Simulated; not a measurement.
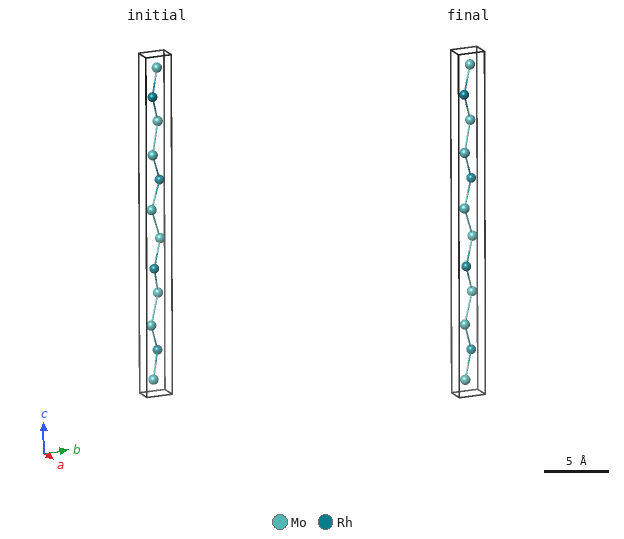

The structure of solid Mo2Rh (a generated structure, set up in P1) (coarse preliminary run) before (left) and after (right) a relaxation, at one scale.

A ball-and-stick model of the cell of the calculation, seen slightly off an axis.

Computed with DFT PBE, scalar-relativistic, plane waves, PAW. (plane-wave cutoff 420 eV; k-point mesh 12 × 12 × 1; occupations gaussian; smearing width 0.2 eV; no spin polarisation; cell and atoms relaxed; force threshold 0.025 eV/Å; at most 60 steps)

### Describe what moved and what it gained.

The run was cut off at its time limit before the relaxation converged, so the last structure is only a point on the way. The atom that moves furthest relative to the cell is a Rh atom (0.21 Å in a general direction near −a). By element the largest moves are Rh 0.21 Å, Mo 0.13 Å. The drawn cell changes as follows: a 2.677 → 2.757 Å (+3.0 %), b 2.743 → 2.809 Å (+2.4 %), c 27.132 → 27.392 Å (+1.0 %), α 89.8° → 89.5°, β 90.8° → 91.1°, γ 120.4° → 119.9°; the volume changes by +7.0 %. Among the contacts that change: Mo–Rh 2.471 → 2.688 Å, Mo–Rh 2.531 → 2.725 Å, Mo–Rh 2.515 → 2.705 Å, Mo–Rh 2.565 → 2.714 Å. The space group stays P1 (No. 1). Over 2 geometry steps the energy falls by 1.198 eV per cell of the calculation. Largest force component: 1.5 eV/Å at the start, 0.23 eV/Å at the end. Pressure: 19.73 GPa at the start and −1.70 GPa at the end. The run took 7.9 min on 1 thread of Arm Neoverse V2 (shared host), peak memory 1.1 GiB.
